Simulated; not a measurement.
# Run report: ZnSi2N, single-point calculation

- system: ZnSi2N (P4/mmm, 4 atoms in the cell)
- method: DFT PBE, scalar-relativistic, plane waves, PAW, no spin polarisation

The structure was made by a generator, so it may or may not be a known phase. Figures and captions count atoms from 1; the log counts them from 0 in places.

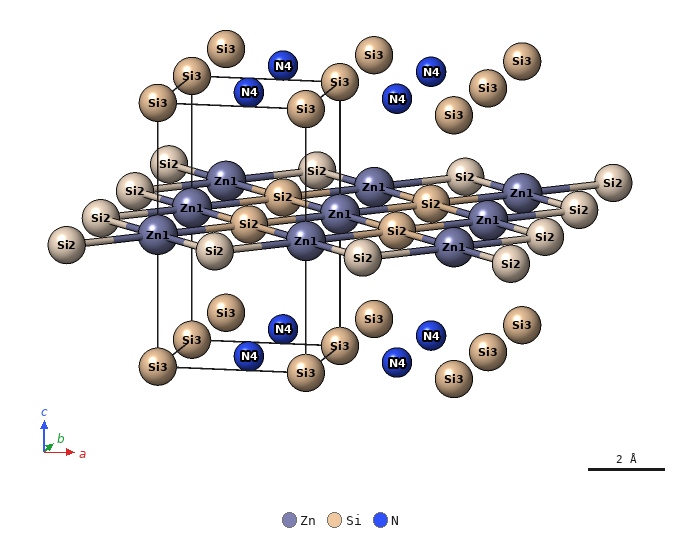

**Figure 1.** The input geometry (ball-and-stick view of the cell of the calculation, repeated 2 × 2 × 1, seen slightly off an axis; neighbours outside the cell are drawn fainter; atoms are numbered from 1 in the order of the input).

Input:
```yaml
crystal:
  lattice:
    - [4.04197284, 0.0, 0.0]
    - [0.0, 4.04197284, 0.0]
    - [0.0, 0.0, 7.13675246]
  atoms:
    - { symbol: Zn, position: [0.0, 0.0, 0.5] }
    - { symbol: Si, position: [0.5, 0.5, 0.5] }
    - { symbol: Si, position: [0.0, 0.0, 0.0] }
    - { symbol: "N", position: [0.5, 0.5, 0.0] }
basis:
  ecutwfc: 420
kpoints:
  mp_grid: { grid: [4, 4, 4] }
hamiltonian:
  xc: pbe
scf:
  occupations: { method: gaussian, width: 0.1 }
  lower_state_search: "off"
output:
  forces: true
  stress: true
  eigenvalues: true
```

Run as:
```bash
dft run input.yaml --threads 1 --pin off --max-ram 2560MiB --backend cpu --events-out ev --progress --plain --runs-dir out
```

What the program printed:
```
Engine: dft, x86_64-unknown-linux-gnu
Pseudopotentials: kind: paw
Pseudopotential: Zn, paw, valence charge 12, recommended cutoff 420 eV (normal), Zn.paw
Pseudopotential: Si, paw, valence charge 4, recommended cutoff 420 eV (normal), Si.paw
Pseudopotential: N, paw, valence charge 5, recommended cutoff 420 eV (normal), N.paw
Functional definition: PBE
  parameter kappa = 0.804
  parameter beta = 0.06672455060314922
  exchange = pbe_x(kappa = kappa, mu = beta*pi^2/3)
  correlation = pbe_c(beta = beta)
Crystal: 4 atoms, lattice volume = 116.597 Å³
Basis set: ecut = 420 eV, 2311 PW (Γ), exchange–correlation on 60×60×96 points (8 copies of the dense FFT grid, shifted against one another)
Bands: 17, of which v1, the nominal top of the filled ones, is band 13 counted from 1 (12 counted from 0)
Symmetry: 16 space group operations
Space group: P4/mmm (ITA 123), of the structure as read, at distance tolerance 4.9e-5 Å
k-points: 18 of 64
Non-local potential: Zn, projectors of the file, l = 0: 2, l = 1: 2, l = 2: 3, l = 3: 1
Non-local potential: Si, projectors of the file, l = 0: 2, l = 1: 2, l = 2: 2
Non-local potential: N, projectors of the file, l = 0: 2, l = 1: 2, l = 2: 1
PAW form: soft (Blöchl's): semilocal exchange-correlation on the pseudo side does not see the compensation charge
PAW one-centre angular grid: Zn, 590 points (default); XC on 64 Gauss nodes
PAW one-centre angular grid: Si, 110 points (default); XC on 64 Gauss nodes
PAW one-centre angular grid: N, 110 points (default); XC on 64 Gauss nodes
Initial density: superposition of atomic densities (neutral atoms: chi_scale 0, normalization atom), corrected by the library's trained network
Initial wavefunctions: pseudopotential atomic-orbital guess
Functional: x = pbe(κ = 0.804, μ = 0.2195149727645171), c = pbe(β = 0.06672455060314922)
SCF iter   1: F=—  HF=-4965.994686 eV  |F-HF|=—  |Δ(HF+E_count)|=         —  Δρ=1.61e-2  dr2=7.08e-1  ethr=1.77e-3  ⟨swp⟩=5.6  Hψ=1615  notcnv=0
preconditioner: auto → none  [insulator: Δε(μ)=0.131 eV  Ē_g=6.726 eV  σ=0.100 eV  W_gap=0.56  n_scr=16 (ndim 8)  ℏωp=17.2 eV  f_vac=0.000  D(μ)=1.93/eV (n_scr^D=6)  ε∞_Penn≈7.5]
SCF iter   2: F=—  HF=-4965.947394 eV  |F-HF|=—  |Δ(HF+E_count)|=   4.73e-2  Δρ=1.95e-3  dr2=9.76e-3  ethr=1.77e-3  ⟨swp⟩=1.0  Hψ=450  notcnv=0
SCF iter   3: F=—  HF=-4965.947442 eV  |F-HF|=—  |Δ(HF+E_count)|=   4.80e-5  Δρ=1.69e-3  dr2=5.24e-3  ethr=3.90e-5  ⟨swp⟩=1.8  Hψ=333  notcnv=0
SCF iter   4: F=—  HF=-4965.947821 eV  |F-HF|=—  |Δ(HF+E_count)|=   3.79e-4  Δρ=6.74e-4  dr2=6.24e-4  ethr=2.10e-5  ⟨swp⟩=1.0  Hψ=303  notcnv=0
SCF iter   5: F=—  HF=-4965.947875 eV  |F-HF|=—  |Δ(HF+E_count)|=   5.42e-5  Δρ=1.56e-4  dr2=8.87e-5  ethr=2.50e-6  ⟨swp⟩=2.1  Hψ=468  notcnv=0
SCF iter   6: F=—  HF=-4965.947905 eV  |F-HF|=—  |Δ(HF+E_count)|=   2.96e-5  Δρ=9.66e-5  dr2=2.45e-5  ethr=3.55e-7  ⟨swp⟩=2.8  Hψ=499  notcnv=0
SCF iter   7: F=—  HF=-4965.947909 eV  |F-HF|=—  |Δ(HF+E_count)|=   4.01e-6  Δρ=4.15e-5  dr2=5.82e-6  ethr=9.81e-8  ⟨swp⟩=1.2  Hψ=307  notcnv=0
SCF iter   8: F=—  HF=-4965.947909 eV  |F-HF|=—  |Δ(HF+E_count)|=   1.77e-7  Δρ=9.17e-6  dr2=2.74e-7  ethr=2.33e-8  ⟨swp⟩=1.0  Hψ=303  notcnv=0
SCF iter   9: F=-4965.947909 eV  HF=-4965.947909 eV  |F-HF|=2.51e-9  |Δ(HF+E_count)|=   2.65e-9  Δρ=1.30e-6  dr2=4.27e-9  ethr=4.00e-10  ⟨swp⟩=4.2  Hψ=924  notcnv=0
SCF 1 converged in 9 iterations: F = -4965.947909 eV  dr2 = 4.27e-9
  greatest PAW one-centre occupation: 0.985 electrons in one spin orbital (limit 2), on the Zn atom at site 0 (counted from 0), in its partial waves of l = 2
SCF converged after 9 iterations
Free energy (F): -4965.947909 eV
Harris-Foulkes:  -4965.947909 eV  (|F-HF|=2.51e-9)
Internal energy: -4965.921962 eV  (E = F + TS)
E sigma→0 (E₀):  -4965.934935 eV
Entropy (-TS):   -0.025947 eV (-6.487 meV/atom)
Fermi energy:    1.965045 eV
--- Per-component energies (eV) ---
  E_band       = -83.516074
  E_kinetic    = 307.609328
  E_local      = -2642.891035  (includes V_loc(G=0)·N_el)
  E_nonlocal   = 710.618561
  E_hartree    = 1079.457287
  E_xc         = -293.219597
  E_vxc        = -201.896495  (∫ρ·V_xc dr)
  E_paw        = -2975.648316  (= ΣΔE_a)
  E_vpaw       = -415.870343  (= ΣTr[D̂ρ^β])
  E_aug_tail   = -0.000240  (compensation charges beyond the density's cutoff)
  E_ewald      = -1151.847948
  E_smearing   = -0.025947  (= −TS)
  E_closure    = 0.000000  (closes the sum)
  Σ components = -4965.947909   (vs F -4965.947909, Δ=0.00e0)
--- Forces (eV/Å), atoms counted from 1 ---
  atom   1  Zn    -0.00000000     0.00000000     0.00000000
  atom   2  Si     0.00000000     0.00000000     0.00000000
  atom   3  Si    -0.00000000    -0.00000000     0.00000000
  atom   4  N      0.00000000    -0.00000000     0.00000000
  max |Σ_I F_I| component: 1.63e-30 eV/Å
--- Stress (GPa, compression-positive) ---
      -16.504296       0.000000       0.000000
        0.000000     -16.504296       0.000000
        0.000000       0.000000      -7.634647
  P = ⅓ Tr σ = -13.5477 GPa (-135.477 kbar)
--- Band table (eV; the first three rows and the last of 18) ---
  k-point 0: bands = ["-9.8701", "-6.3140", "-5.0041", "-4.9872", "-4.9536", "-4.9536", "-4.8933", "-3.7020", "-0.4896", "0.9762", "0.9762", "2.3008", "2.3008", "2.4058", "2.7067", "3.6069", "5.8455"]
  k-point 1: bands = ["-9.8668", "-6.3260", "-5.0041", "-4.9872", "-4.9537", "-4.9537", "-4.8709", "-3.7970", "-0.0615", "0.9947", "0.9947", "2.1327", "2.2687", "2.2687", "2.2990", "3.8330", "5.8312"]
  k-point 2: bands = ["-9.8635", "-6.3381", "-5.0041", "-4.9872", "-4.9538", "-4.9538", "-4.8462", "-3.8865", "0.7503", "1.0141", "1.0141", "1.3327", "2.0083", "2.2358", "2.2358", "4.1644", "5.8177"]
  k-point 17: bands = ["-9.4891", "-5.5993", "-4.9863", "-4.9791", "-4.9791", "-4.8836", "-3.7844", "-3.3815", "-0.3890", "-0.3706", "-0.3706", "-0.3038", "-0.3038", "1.8631", "3.0105", "3.5786", "5.6813"]
```

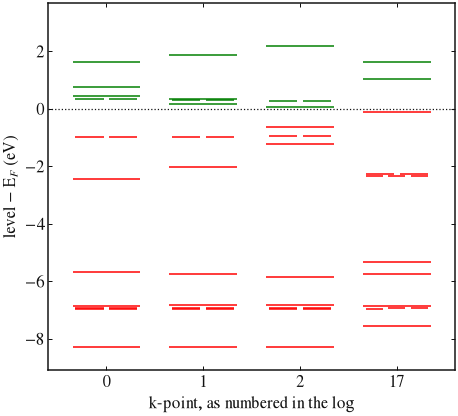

**Figure 2.** Kohn–Sham levels near the Fermi level (dotted) at the few k-points that the log prints; levels within 0.02 eV of each other stand side by side. The system is metallic on the full mesh.

Summary:

| quantity | value |
| --- | --- |
| outcome | converged |
| space group (tolerance 0.01 Å) | P4/mmm (123) |
| electrons treated | 25 |
| free energy | −4965.9479 eV |
| Fermi energy | 1.965 eV |
| gap on the k-point mesh | none (metallic) |
| pressure | −13.55 GPa |
| largest force (length of the vector) | under 0.001 eV/Å |
| hardware | 1 thread of Intel Xeon @ 2.70GHz, 189 GiB of memory available, shared host |
| wall time | 3 s |
| peak memory | 0.39 GiB |

Notes:

The cell holds an odd number of electrons but the run has no spin polarisation, so it comes out as a metal.
